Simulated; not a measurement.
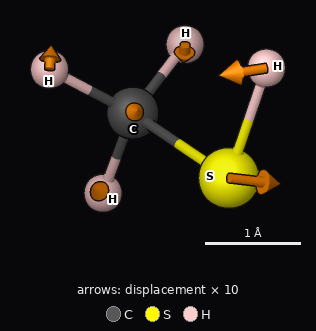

A relaxation of CH4S. The starting structure is drawn; orange arrows show the displacements, magnified 10 times. The two geometries are superimposed by the best rigid fit.

The picture is a ball-and-stick view, seen from a free direction.

These are results of RKS PBE0-D4/def2-TZVP, not measurements. (force threshold 0.005 eV/Å; at most 200 steps)

Describe the change and its energy.

Answer. The atom that moves furthest after the best rigid fit is the S atom (0.066 Å). By element the largest moves are S 0.066 Å, H 0.056 Å, C 0.021 Å. Among the contacts that change: C–S 1.813 → 1.806 Å, H–S 1.347 → 1.342 Å. Bond angles that change, for instance: S–C–H 107.3° → 111.5°, H–C–H 110.6° → 108.6°. The energy falls by 1.79 kJ/mol in 4 accepted moves (5 points after the start). The largest force component goes from 0.56 to 0.0035 eV/Å. The line search rejected the trial step at point 4 of the run, counted from 0.

Time and hardware: the PBE0-D4/def2-TZVP relaxation behind this (6 atoms in its input) took 4.8 s on 4 threads of Arm Neoverse V1. The command was `dft run in.yaml --threads 4 --pin off --events-out ev --progress --plain --max-ram 9574MiB`. The host was shared with other jobs. The program was a development build.
